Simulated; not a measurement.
# Run report: SiC8, geometry relaxation (part 1 of 2)

System: SiC8 (slab, 9 atoms in the cell).
Method: DFT PBE+D3(BJ), scalar-relativistic, plane waves, PAW, PAW set soft_1, spin-polarised.

The input holds or restrains some coordinates. Forces given for the steps count only the free coordinates. Figures and captions count atoms from 1; the log counts them from 0 in places.

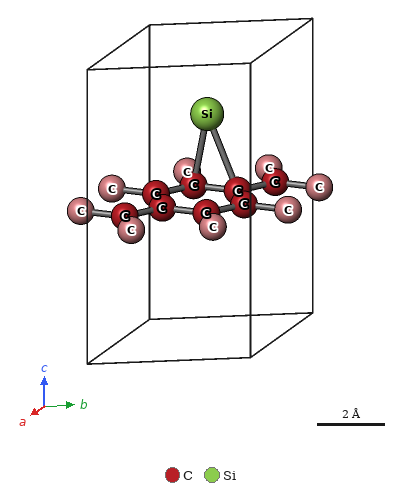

**Figure 1.** The input geometry (ball-and-stick view of the cell of the calculation, with the vacuum cut short, seen slightly off an axis; neighbours outside the cell are drawn fainter). An atom can appear more than once, as a periodic image.

### The input
```yaml
crystal:
  lattice:
    - [4.9314011751, 0.0, 0.0]
    - [-2.4657005876, 4.2707186939, 0.0]
    - [0.0, 0.0, 15.5]
  atoms:
    - { symbol: C, position: [0.1666666667, 0.3333333333, 0.2580645161] }
    - { symbol: C, position: [0.1666666667, 0.8333333333, 0.2580645161] }
    - { symbol: C, position: [0.6666666667, 0.3333333333, 0.2580645161] }
    - { symbol: C, position: [0.6666666667, 0.8333333333, 0.2580645161] }
    - { symbol: C, position: [0.3333333333, 0.1666666667, 0.2580645161] }
    - { symbol: C, position: [0.3333333333, 0.6666666667, 0.2580645161] }
    - { symbol: C, position: [0.8333333333, 0.1666666667, 0.2580645161] }
    - { symbol: C, position: [0.8333333333, 0.6666666667, 0.2580645161] }
    - { symbol: Si, position: [0.1666666667, 0.4166666667, 0.4009559388], spin: 2.0 }
basis:
  ecutwfc: 420
kpoints:
  mp_grid: { grid: [6, 6, 1] }
hamiltonian:
  xc: pbe
  pseudopotentials: { kind: paw, paw: { folder: soft_1 } }
  dispersion: d3bj
scf:
  occupations: { method: gaussian, width: 0.1 }
output:
  forces: true
  eigenvalues: true
  populations: true
magnetization:
  spin_polarized: true
relax:
  adjacent_minimum: "off"
  f_tol: 0.025
  max_steps: 16
  constraints: [{ sites: [0, 1, 2, 3, 4, 5, 6, 7] }, { sites: [8], fix: xy }]
efield:
  axis: 3
  dipole_correction: true
  ramp_width: 0.04
```

Machine: 1 thread of Arm Neoverse N1, 98 GiB of memory available, shared host.

Launch command:
```bash
dft run input.yaml --threads 1 --pin off --max-ram 3072MiB --backend cpu --events-out ev --progress --plain --runs-dir out
```

### Log
```
Engine: dft, aarch64-unknown-linux-gnu
Pseudopotentials: kind: paw
Pseudopotential: C, paw, valence charge 4, recommended cutoff 420 eV (normal), [file]
Pseudopotential: Si, paw, valence charge 4, recommended cutoff 420 eV (normal), [file]
Functional definition: PBE
  parameter kappa = 0.804
  parameter beta = 0.06672455060314922
  exchange = pbe_x(kappa = kappa, mu = beta*pi^2/3)
  correlation = pbe_c(beta = beta)
Crystal: 9 atoms, lattice volume = 326.440 Å³
Basis set: ecut = 420 eV, 6429 PW (Γ), exchange–correlation on 72×72×216 points (8 copies of the dense FFT grid, shifted against one another)
Bands: 28, of which v1, the nominal top of the filled ones, is band 18 counted from 1 (17 counted from 0)
Symmetry: 1 space group operations
k-points: 20 of 36 (time reversal used)
Non-local potential: C, projectors of the file, l = 0: 2, l = 1: 2, l = 2: 1
Non-local potential: Si, projectors of the file, l = 0: 2, l = 1: 2, l = 2: 1
PAW form: soft (Blöchl's): semilocal exchange-correlation on the pseudo side does not see the compensation charge
PAW one-centre angular grid: C, 110 points (default); XC on 64 Gauss nodes
PAW one-centre angular grid: Si, 110 points (default); XC on 64 Gauss nodes
Initial density: superposition of atomic densities (neutral atoms: chi_scale 0, normalization atom)
Starting moments: Σ|m| = 2 μB on 1 of 9 sites
Initial wavefunctions: pseudopotential atomic-orbital guess
Functional: x = pbe(κ = 0.804, μ = 0.2195149727645171), c = pbe(β = 0.06672455060314922)
SCF iter   1: F=—  HF=-2647.216578 eV  |F-HF|=—  |Δ(HF+E_count)|=         —  Δρ=3.66e-2 (↑3.66e-2 ↓3.21e-2)  dr2=2.92e1  dr2_m=3.49e-1  M=0.070 μB ∫|m|=0.207 μB  β_m=0.30  ethr=3.10e-3  p=0.000 e·Å  D=3.68e-7 V/Å  ΔV_dip=-0.00 eV  dr2_dipole=2.98e0  V_vac-E_F(+/−)=6.52/6.52 eV  ⟨swp⟩=9.8  Hψ=7390  notcnv=0  defer=23
efield: sawtooth ramp at fractional position 0.8095 (placed from the atoms, in the widest stretch of the axis that holds none; the zero of the levels goes with the place), width 0.0400; the density the first Hamiltonian is built on has a dipole p = 0.000 e·Å; the dipole correction subtracts the counter field D = 3.68e-7 V/Å, which shifts the + side's vacuum level by -0.00 eV against the − side's; the planar-averaged density in the ramp window peaks in size at 6.2e-7 e/Å³
preconditioner: auto → Resta (q_TF=auto, 1.889 Å⁻¹)  ε∞=1.7  [insulator: Δε(μ)=0.107 eV  Ē_g=13.689 eV  σ=0.100 eV  W_gap=0.55  n_scr=38 (ndim 8)  ℏωp=11.5 eV  f_vac=0.612  D(μ)=0.89/eV (n_scr^D=2)  ε∞_Penn≈1.7  vacuum switching on, ρ_ref=1.4e-2 e/Å³]
spin=Collinear: Resta preconditioning applied to the charge; magnetization (m = ρ↑ − ρ↓) channel mixes plain (no charge-response kernel on spin).
SCF iter   2: F=—  HF=-2642.906814 eV  |F-HF|=—  |Δ(HF+E_count)|=    4.31e0  Δρ=2.11e-2 (↑2.11e-2 ↓2.05e-2)  dr2=1.12e1  dr2_m=3.70e-2  M=1.598 μB ∫|m|=1.677 μB  β_m=0.30  ethr=3.10e-3  p=0.640 e·Å  D=3.55e-1 V/Å  ΔV_dip=-5.50 eV  dr2_dipole=3.39e0  V_vac-E_F(+/−)=2.81/8.31 eV  ⟨swp⟩=6.0  Hψ=3353  notcnv=0  defer=118  κ⁻¹=1.0e0(r=1)
preconditioner: auto → LDOS  [metal: Δε(μ)=0.021 eV  Ē_g=12.897 eV  σ=0.100 eV  W_gap=0.12  n_scr=38 (ndim 8)  ℏωp=12.3 eV  f_vac=0.624  D(μ)=4.59/eV (n_scr^D=24)]
spin=Collinear: LDOS preconditioning applied to the charge; magnetization (m = ρ↑ − ρ↓) channel mixes plain (no charge-response kernel on spin).
SCF iter   3: F=—  HF=-2641.118241 eV  |F-HF|=—  |Δ(HF+E_count)|=    1.79e0  Δρ=1.53e-2 (↑1.53e-2 ↓1.50e-2)  dr2=2.53e0  dr2_m=2.18e-2  M=1.558 μB ∫|m|=1.595 μB  β_m=0.30  ethr=3.10e-3  p=0.274 e·Å  D=1.52e-1 V/Å  ΔV_dip=-2.35 eV  dr2_dipole=2.13e-1  V_vac-E_F(+/−)=3.76/6.11 eV  ⟨swp⟩=4.2  Hψ=2407  notcnv=0  defer=180  κ⁻¹=9.4e-3(r=2)
SCF iter   4: F=—  HF=-2640.202561 eV  |F-HF|=—  |Δ(HF+E_count)|=   9.16e-1  Δρ=4.14e-3 (↑4.14e-3 ↓3.53e-3)  dr2=1.73e-1  dr2_m=1.39e-2  M=1.379 μB ∫|m|=1.416 μB  β_m=0.30  ethr=3.10e-3  p=-0.016 e·Å  D=-8.69e-3 V/Å  ΔV_dip=0.13 eV  dr2_dipole=2.23e-2  V_vac-E_F(+/−)=4.00/3.86 eV  ⟨swp⟩=3.7  Hψ=2648  notcnv=0  defer=135  κ⁻¹=5.0e-4(r=3)
SCF iter   5: F=—  HF=-2640.230032 eV  |F-HF|=—  |Δ(HF+E_count)|=   2.75e-2  Δρ=2.58e-3 (↑2.58e-3 ↓2.55e-3)  dr2=7.64e-2  dr2_m=7.64e-3  M=1.527 μB ∫|m|=1.563 μB  β_m=1.00  ethr=4.82e-4  p=0.016 e·Å  D=9.13e-3 V/Å  ΔV_dip=-0.14 eV  dr2_dipole=1.25e-2  V_vac-E_F(+/−)=3.71/3.85 eV  ⟨swp⟩=3.2  Hψ=1817  notcnv=0  defer=135  κ⁻¹=9.9e-5(r=4)
SCF iter   6: F=—  HF=-2640.270458 eV  |F-HF|=—  |Δ(HF+E_count)|=   4.04e-2  Δρ=1.05e-3 (↑1.05e-3 ↓7.11e-4)  dr2=2.05e-2  dr2_m=9.76e-4  M=1.458 μB ∫|m|=1.498 μB  β_m=0.30  ethr=2.12e-4  p=-0.029 e·Å  D=-1.61e-2 V/Å  ΔV_dip=0.25 eV  dr2_dipole=5.37e-3  V_vac-E_F(+/−)=3.85/3.61 eV  ⟨swp⟩=2.8  Hψ=2060  notcnv=0  defer=136  κ⁻¹=1.4e-5(r=5)
SCF iter   7: F=—  HF=-2640.269736 eV  |F-HF|=—  |Δ(HF+E_count)|=   7.22e-4  Δρ=5.60e-4 (↑5.60e-4 ↓4.95e-4)  dr2=1.24e-3  dr2_m=4.66e-4  M=1.498 μB ∫|m|=1.538 μB  β_m=1.00  ethr=5.69e-5  p=-0.013 e·Å  D=-7.35e-3 V/Å  ΔV_dip=0.11 eV  dr2_dipole=3.64e-5  V_vac-E_F(+/−)=3.77/3.66 eV  ⟨swp⟩=1.2  Hψ=1006  notcnv=0  defer=135  κ⁻¹=3.4e-6(r=6)
SCF iter   8: F=—  HF=-2640.271961 eV  |F-HF|=—  |Δ(HF+E_count)|=   2.23e-3  Δρ=2.04e-4 (↑2.04e-4 ↓1.77e-4)  dr2=2.68e-4  dr2_m=7.52e-5  M=1.504 μB ∫|m|=1.547 μB  β_m=0.30  ethr=3.45e-6  p=-0.013 e·Å  D=-7.31e-3 V/Å  ΔV_dip=0.11 eV  dr2_dipole=3.98e-5  V_vac-E_F(+/−)=3.76/3.64 eV  ⟨swp⟩=2.8  Hψ=2272  notcnv=0  defer=135  κ⁻¹=2.1e-7(r=7)
SCF iter   9: F=—  HF=-2640.271945 eV  |F-HF|=—  |Δ(HF+E_count)|=   1.66e-5  Δρ=1.46e-4 (↑1.46e-4 ↓1.33e-4)  dr2=3.37e-5  dr2_m=4.69e-5  M=1.502 μB ∫|m|=1.546 μB  β_m=1.20  ethr=7.43e-7  p=-0.014 e·Å  D=-7.75e-3 V/Å  ΔV_dip=0.12 eV  dr2_dipole=4.32e-7  V_vac-E_F(+/−)=3.76/3.64 eV  ⟨swp⟩=1.9  Hψ=1039  notcnv=0  defer=135
Mixer restart at iter 9: flushing history
spin-set hold released at iteration 9 (site moments contracting): the magnetisation degrees of freedom join the quasi-Newton model from the next iteration; the mixer history was flushed
SCF iter  10: F=—  HF=-2640.272060 eV  |F-HF|=—  |Δ(HF+E_count)|=   1.15e-4  Δρ=7.30e-5 (↑7.30e-5 ↓5.70e-5)  dr2=3.65e-5  dr2_m=5.43e-6  M=1.506 μB ∫|m|=1.551 μB  β_m=0.44  ethr=4.34e-8  p=-0.014 e·Å  D=-7.74e-3 V/Å  ΔV_dip=0.12 eV  dr2_dipole=2.10e-6  V_vac-E_F(+/−)=3.76/3.64 eV  ⟨swp⟩=22.4  Hψ=9359  notcnv=0
density mixer auto → msr1: a metal under ldos (density of states about μ 0.71 of a free-electron gas's, 38 screened modes)
SCF iter  11: F=—  HF=-2640.272039 eV  |F-HF|=—  |Δ(HF+E_count)|=   2.05e-5  Δρ=4.02e-5 (↑4.02e-5 ↓3.86e-5)  dr2=2.15e-5  dr2_m=2.34e-6  M=1.509 μB ∫|m|=1.556 μB  β_m=0.72  ethr=9.37e-8  p=-0.014 e·Å  D=-7.77e-3 V/Å  ΔV_dip=0.12 eV  dr2_dipole=2.09e-6  V_vac-E_F(+/−)=3.76/3.64 eV  ⟨swp⟩=3.0  Hψ=1875  notcnv=0
SCF iter  12: F=-2640.272059 eV  HF=-2640.272058 eV  |F-HF|=5.37e-7  |Δ(HF+E_count)|=   1.94e-5  Δρ=8.85e-6 (↑8.17e-6 ↓8.85e-6)  dr2=1.75e-6  dr2_m=3.94e-8  M=1.508 μB ∫|m|=1.555 μB  ethr=4.34e-8  p=-0.014 e·Å  D=-7.78e-3 V/Å  ΔV_dip=0.12 eV  dr2_dipole=1.53e-7  V_vac-E_F(+/−)=3.76/3.64 eV  ⟨swp⟩=13.2  Hψ=6268  notcnv=0
SCF 1 converged in 12 iterations: F = -2640.272059 eV  dr2 = 1.75e-6
  greatest PAW one-centre occupation: 0.759 electrons in one spin orbital (limit 2), on the Si atom at site 8 (counted from 0), in its partial waves of l = 0
relax step   1: F+E_penalty+E_count = -2640.27205900 eV  Δ(F+E_penalty+E_count) = +0.000e0 eV  max|allowed force component| = 3.131e-2 eV/Å  Δτ_max = 0.0000 Å  (12 SCF iters, dr2 threshold 1.56e-5 eV, accepted)
Initial density: handed on by an earlier stage of this run
Starting moments: Σ|m| = 2 μB on 1 of 9 sites; this step starts from the density that it was given
Initial wavefunctions: those handed on with the density
iter 1 solved again at ethr=2.54e-8 eV; its pass at ethr=3.10e-3 eV (dr2=9.14e-6 eV) is discarded
SCF iter   1: F=—  HF=-2640.272139 eV  |F-HF|=—  |Δ(HF+E_count)|=         —  Δρ=3.69e-5 (↑3.60e-5 ↓3.69e-5)  dr2=9.95e-6  dr2_m=2.56e-6  M=1.505 μB ∫|m|=1.552 μB  β_m=1.20  ethr=2.54e-8  p=-0.014 e·Å  D=-7.78e-3 V/Å  ΔV_dip=0.12 eV  dr2_dipole=3.69e-7  V_vac-E_F(+/−)=3.76/3.64 eV  ⟨swp⟩=2.4  Hψ=4045  notcnv=0  defer=4
efield: sawtooth ramp at fractional position 0.8095 (handed on by an earlier solve), width 0.0400; the density the first Hamiltonian is built on has a dipole p = -0.014 e·Å; the dipole correction subtracts the counter field D = -7.78e-3 V/Å, which shifts the + side's vacuum level by +0.12 eV against the − side's; the planar-averaged density in the ramp window peaks in size at 1.0e-6 e/Å³
preconditioner: auto → LDOS  [metal: Δε(μ)=0.073 eV  Ē_g=13.020 eV  σ=0.100 eV  W_gap=0.36  n_scr=38 (ndim 8)  ℏωp=12.3 eV  f_vac=0.632  D(μ)=2.86/eV (n_scr^D=6)]
spin=Collinear: LDOS preconditioning applied to the charge; magnetization (m = ρ↑ − ρ↓) channel mixes plain (no charge-response kernel on spin).
SCF iter   2: F=—  HF=-2640.272149 eV  |F-HF|=—  |Δ(HF+E_count)|=   1.00e-5  Δρ=1.95e-5 (↑1.84e-5 ↓1.95e-5)  dr2=4.84e-6  dr2_m=2.70e-7  M=1.503 μB ∫|m|=1.550 μB  β_m=0.38  ethr=2.54e-8  p=-0.014 e·Å  D=-7.81e-3 V/Å  ΔV_dip=0.12 eV  dr2_dipole=5.69e-8  V_vac-E_F(+/−)=3.76/3.64 eV  ⟨swp⟩=2.0  Hψ=1391  notcnv=0  defer=4
density mixer auto → msr1: a metal under ldos (density of states about μ 0.71 of a free-electron gas's, 38 screened modes)
SCF iter   3: F=—  HF=-2640.272149 eV  |F-HF|=—  |Δ(HF+E_count)|=   1.24e-7  Δρ=1.31e-5 (↑1.23e-5 ↓1.31e-5)  dr2=2.10e-6  dr2_m=1.63e-7  M=1.502 μB ∫|m|=1.549 μB  β_m=0.69  ethr=1.34e-8  p=-0.014 e·Å  D=-7.81e-3 V/Å  ΔV_dip=0.12 eV  dr2_dipole=9.45e-8  V_vac-E_F(+/−)=3.76/3.64 eV  ⟨swp⟩=2.0  Hψ=1058  notcnv=0  defer=4
SCF iter   4: F=—  HF=-2640.272150 eV  |F-HF|=—  |Δ(HF+E_count)|=   9.33e-7  Δρ=4.85e-6 (↑4.73e-6 ↓4.85e-6)  dr2=4.08e-7  dr2_m=2.65e-8  M=1.502 μB ∫|m|=1.549 μB  β_m=0.71  ethr=5.82e-9  p=-0.014 e·Å  D=-7.81e-3 V/Å  ΔV_dip=0.12 eV  dr2_dipole=4.53e-8  V_vac-E_F(+/−)=3.76/3.64 eV  ⟨swp⟩=2.0  Hψ=1198  notcnv=0  defer=4
iter 5 did not close the SCF: its close was put off for a magnetic moment that had not settled (scf_convergence_deferred on its scf_iter line)
SCF iter   5: F=-2640.272150 eV  HF=-2640.272150 eV  |F-HF|=5.08e-8  |Δ(HF+E_count)|=   1.24e-7  Δρ=1.53e-6 (↑1.53e-6 ↓1.26e-6)  dr2=2.50e-8  dr2_m=4.31e-9  M=1.502 μB ∫|m|=1.549 μB  β_m=0.85  ethr=2.78e-10  p=-0.014 e·Å  D=-7.80e-3 V/Å  ΔV_dip=0.12 eV  dr2_dipole=4.96e-9  V_vac-E_F(+/−)=3.76/3.64 eV  ⟨swp⟩=10.2  Hψ=5756  notcnv=0
SCF iter   6: F=-2640.272150 eV  HF=-2640.272150 eV  |F-HF|=1.02e-9  |Δ(HF+E_count)|=   7.33e-8  Δρ=4.69e-7 (↑4.69e-7 ↓3.88e-7)  dr2=3.42e-9  dr2_m=3.46e-10  M=1.502 μB ∫|m|=1.548 μB  ethr=6.94e-11  p=-0.014 e·Å  D=-7.80e-3 V/Å  ΔV_dip=0.12 eV  dr2_dipole=6.18e-10  V_vac-E_F(+/−)=3.76/3.64 eV  ⟨swp⟩=7.1  Hψ=4620  notcnv=0
SCF 2 converged in 6 iterations: F = -2640.272150 eV  dr2 = 3.42e-9
relax step   2: F+E_penalty+E_count = -2640.27215001 eV  Δ(F+E_penalty+E_count) = -9.101e-5 eV  max|allowed force component| = 2.544e-2 eV/Å  Δτ_max = 0.0032 Å  (6 SCF iters, accepted)
```

The PBE+D3(BJ) relaxation behind this (9 atoms in its input) needed 3.7 min of wall time on one thread of Arm Neoverse N1. The machine was shared with other jobs. The program was a development build.
